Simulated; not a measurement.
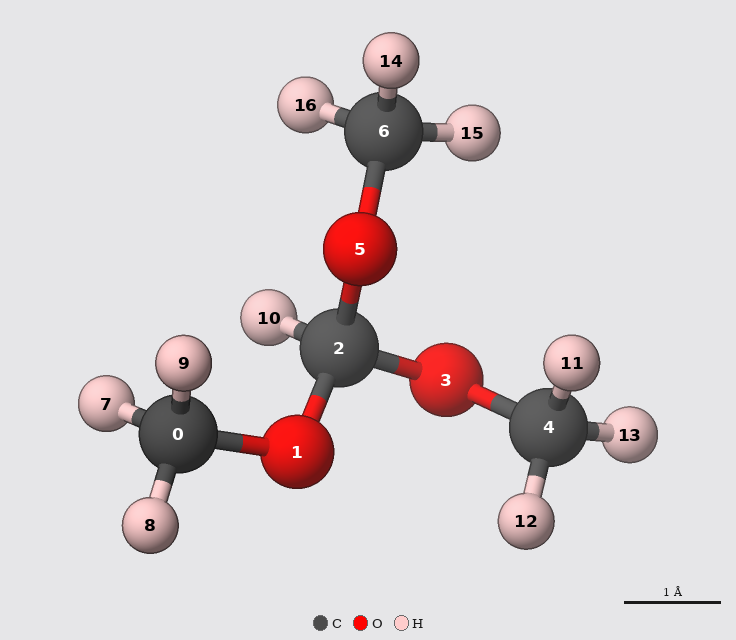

The structure as it stands in the input. Atoms are numbered from 0, in the order of the input.

Input file:

```yaml
crystal:
  periodic: [false, false, false]
  atoms:
    - {symbol: C, position_ang: [1.250334, 0.997821, 1.767044]}
    - {symbol: O, position_ang: [1.316087, 0.359832, 0.512711]}
    - {symbol: C, position_ang: [0.219973, -0.422903, 0.225480]}
    - {symbol: O, position_ang: [0.452853, -1.141276, -0.923030]}
    - {symbol: C, position_ang: [0.764249, -0.360611, -2.064969]}
    - {symbol: O, position_ang: [-0.891552, 0.417422, 0.128244]}
    - {symbol: C, position_ang: [-2.111146, -0.281443, 0.051000]}
    - {symbol: H, position_ang: [1.075980, 0.269086, 2.569650]}
    - {symbol: H, position_ang: [2.215896, 1.475545, 1.928258]}
    - {symbol: H, position_ang: [0.459387, 1.751415, 1.793555]}
    - {symbol: H, position_ang: [0.044640, -1.174818, 1.014908]}
    - {symbol: H, position_ang: [0.012083, 0.414627, -2.233157]}
    - {symbol: H, position_ang: [1.745742, 0.107692, -1.965523]}
    - {symbol: H, position_ang: [0.772145, -1.048858, -2.908997]}
    - {symbol: H, position_ang: [-2.906586, 0.462910, 0.056561]}
    - {symbol: H, position_ang: [-2.178286, -0.877539, -0.864529]}
    - {symbol: H, position_ang: [-2.241820, -0.948903, 0.912804]}
basis:
  gaussian: {orbitals: "6-31G*"}
hamiltonian: {xc: {name: r2SCAN}, dispersion: d3bj}
md: {timestep: 0.5 fs, n_steps: 50, ensemble: nvt_nose_hoover, temperature: 700, initial_velocities: maxwell_boltzmann, seed: 683}
```

It was started with:

```sh
dft run in.yaml --threads 2 --pin off --events-out ev --progress --plain --max-ram 32768MiB --backend cpu
```

Output (its end):

```
mean field -10444.46331293 eV, -383.8269472388 hartree, gradient 1.2e-5 eV, S^2 0.000000; 1 other end points of the search recorded, 0 dependent functions left out
the calculation of the forces begins
reference -10444.46332126 eV, -383.8269475450 hartree; 29, 29 occupied and 96, 96 virtual orbitals, 1521 factors
md step    50: t =    25.00 fs  T =   242.4 K  F+E_penalty+E_count = -10444.56017664 eV  E_kin = 0.469964 eV  conserved = -10444.10914955 eV  (30 SCF iters)
Total energy: -10444.56018497 eV, -383.8305072204 hartree
Atom 0 at     1.347661     1.005679     1.754506 Å, force    -1.375046    -0.382370     0.448032 eV/Å
Atom 1 at     1.354458     0.364000     0.487528 Å, force    -1.535784    -0.626207    -0.211758 eV/Å
Atom 2 at     0.097236    -0.354700     0.200110 Å, force     3.743171    -1.599709     1.279996 eV/Å
Atom 3 at     0.347191    -1.123864    -0.942396 Å, force    -0.199843     1.026130    -0.344861 eV/Å
Atom 4 at     0.905391    -0.388752    -2.051021 Å, force     1.479360     2.090537     0.841659 eV/Å
Atom 5 at    -0.968486     0.464487     0.177508 Å, force    -1.137883     0.651091    -0.286587 eV/Å
Atom 6 at    -2.106945    -0.378812     0.051241 Å, force    -0.772118    -0.008437     3.686196 eV/Å
Atom 7 at     1.198768     0.306534     2.617009 Å, force     0.229489    -0.010527    -0.538270 eV/Å
Atom 8 at     2.270937     1.546192     1.915225 Å, force     0.402920     0.106042    -0.307636 eV/Å
Atom 9 at     0.491225     1.688979     1.793352 Å, force     0.126388     0.333027     0.124274 eV/Å
Atom 10 at    -0.068805    -1.149933     0.975546 Å, force     0.272225     0.444530    -0.090471 eV/Å
Atom 11 at     0.463187     0.704161    -2.168546 Å, force     0.342904    -2.278398     0.049898 eV/Å
Atom 12 at     2.052883    -0.173848    -1.841199 Å, force    -2.116022    -0.739391    -0.597508 eV/Å
Atom 13 at     0.741697    -1.056296    -2.905897 Å, force     0.142820     0.504745    -0.081878 eV/Å
Atom 14 at    -3.022867     0.183329     0.097010 Å, force    -0.237799     0.730200     0.207117 eV/Å
Atom 15 at    -2.091860    -0.890780    -0.814230 Å, force     0.238730    -1.713752    -3.570525 eV/Å
Atom 16 at    -2.175927    -1.227486     0.843042 Å, force     0.396488     1.472489    -0.607677 eV/Å
Dipole moment:    -0.277322     0.031084     0.078716 e Å
```

Self-consistency was reached.

Run time: the calculation behind this (17 atoms in its input) took 3.4 min (wall time) on 2 threads of AMD EPYC 7R13. The host was shared, and the program was a development build.
